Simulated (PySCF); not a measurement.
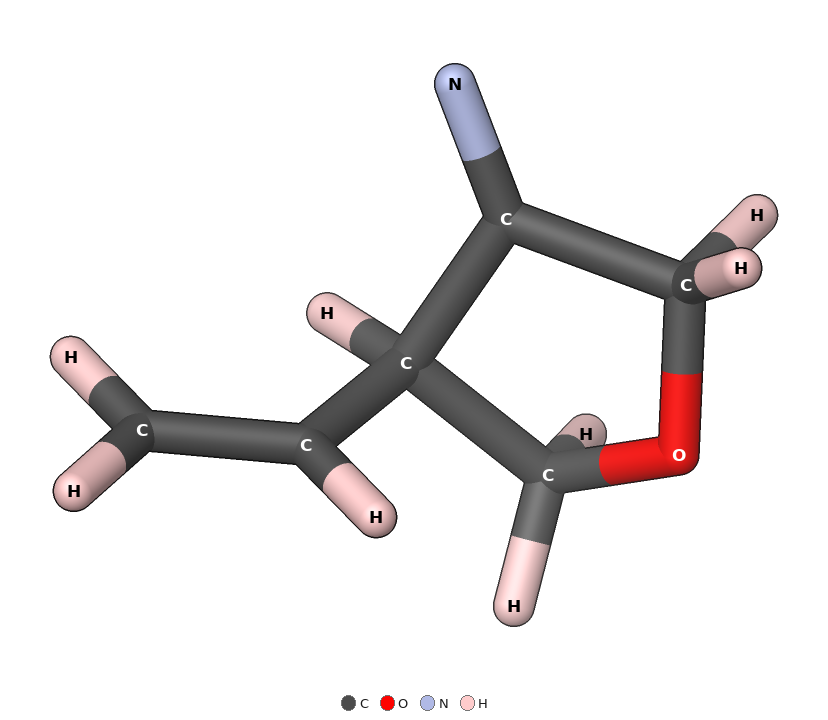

The species is neutral and a spin doublet. The computed structure is the end point of a GFN2-xTB optimisation. No frequency run is at hand to confirm it as a minimum. Level of theory: UKS B3LYP, pcH-1 on C H N O, non-relativistic (PySCF 2.14.0).

Give the ⟨S²⟩ of the determinant at this level.

0.759.

What is the isotropic g value?

2.00306.

Cost: the PySCF run behind this (16 atoms in its input) took 73 s of wall time on one thread of Arm Neoverse V1, with a peak memory of 0.97 GiB. The host was shared, so the time is rough.
